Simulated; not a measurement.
## Electronic structure of C₂H₈O₂Si₃ (SMILES O=C[SiH2][SiH2][SiH2]C=O) in real space

Input

```
crystal:
  periodic: [false, false, false]
  atoms:
    - {symbol: C, position_ang: [-1.478415, 1.736243, 0.766190]}
    - {symbol: C, position_ang: [1.672898, 1.515129, -0.854614]}
    - {symbol: O, position_ang: [-0.502517, 2.266543, 1.252998]}
    - {symbol: O, position_ang: [0.657605, 1.217756, -1.447302]}
    - {symbol: Si, position_ang: [-1.517319, -0.162172, 0.360166]}
    - {symbol: Si, position_ang: [0.532556, -0.986722, 1.159713]}
    - {symbol: Si, position_ang: [2.170157, 0.663328, 0.818004]}
    - {symbol: H, position_ang: [-2.397027, 2.356548, 0.566564]}
    - {symbol: H, position_ang: [-1.787073, -0.386020, -1.086049]}
    - {symbol: H, position_ang: [-2.679645, -0.715650, 1.126804]}
    - {symbol: H, position_ang: [0.919761, -2.231037, 0.430470]}
    - {symbol: H, position_ang: [0.406488, -1.310118, 2.612142]}
    - {symbol: H, position_ang: [2.309409, 1.673338, 1.901935]}
    - {symbol: H, position_ang: [3.523969, 0.066747, 0.580625]}
    - {symbol: H, position_ang: [2.359905, 2.289392, -1.298491]}
basis:
  gaussian:
    orbitals: def2-SVPD
output: {forces: true, orbitals: {seedname: orbitals}}
hamiltonian:
  xc: {name: PBE0}
```

Command:

```sh
dft run input.yaml --threads 2 --pin off --max-ram 5220MiB --events-out events.jsonl --progress --plain --runs-dir runs
```

Geometry: B3LYP-D3(BJ)/def2-SVP.

These are results of an electronic-structure code, isolated molecule in a Gaussian basis; Kohn-Sham density functional theory, functional PBE0, not measurements.

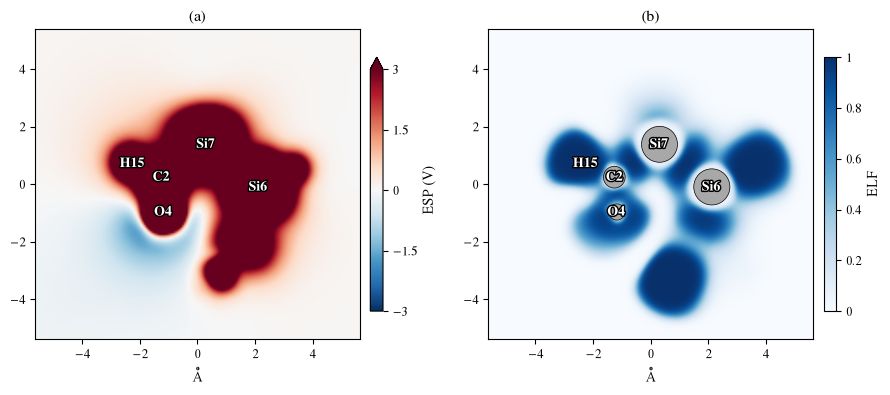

Figure 1. (a) electrostatic potential; (b) electron localisation function on the plane of atoms O4, C2 and Si7. Grey discs cover the atomic cores in the ELF map.

**What does the map show?**

- Atoms in the plane: C, O, Si and H.
- C–O (1.21 Å): the ELF peaks at about 0.85 between the atoms; a short, multiple covalent bond.
- C–Si (1.94 Å): the ELF peaks at about 1 between the atoms; a covalent bond.
- Si–Si (2.35 Å): the ELF peaks at about 1 between the atoms; a covalent bond.
- C–H (1.13 Å): the ELF climbs to about 1 towards the hydrogen, as it does in any bond to H: an ordinary covalent bond to hydrogen.
- The ELF also peaks beside O4, away from the bonds: lone-pair regions.
- In this plane, outside the dense part of the molecule, the potential is most negative (−1.6 V) near O4.

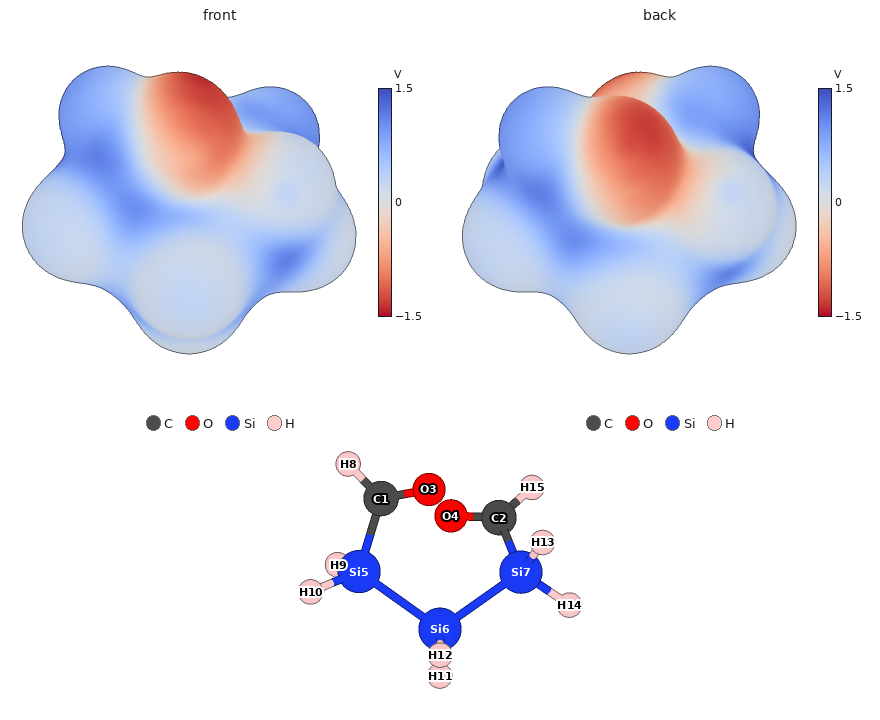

Figure 2. The molecular electrostatic potential painted on the density surface at 0.002 e/bohr³, seen from the front and from behind; red is negative and blue positive. The bare structure is drawn below in the same view.

**Which sites attract a positive test charge, and which a negative one?**

A positive charge is drawn to the negative regions and a negative charge to the positive ones. The most negative region (about −1.3 V) lies over O3 and O4, the most positive (about +1.3 V) over Si5 and Si7.

**What dipole moment does the calculation give?**

Its dipole moment is 0.49 D.

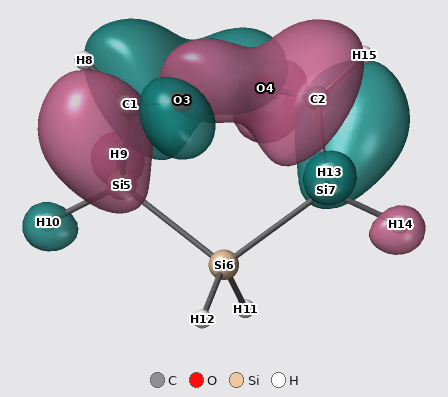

Figure 3. One frontier orbital at ±0.08 Å⁻³ᐟ² (teal and pink are the two phases), seen across its widest extent.

**Which orbital is it: HOMO or LUMO?**

The LUMO, at −2.01 eV. It lies mainly on C1 (about 20 %), C2 (about 20 %), O3 (about 15 %) and O4 (about 15 %).

Cost: the run behind this (15 atoms in its input) took 13 s of wall time on 2 threads of Arm Neoverse V2. The host was shared, and the program was a development build.
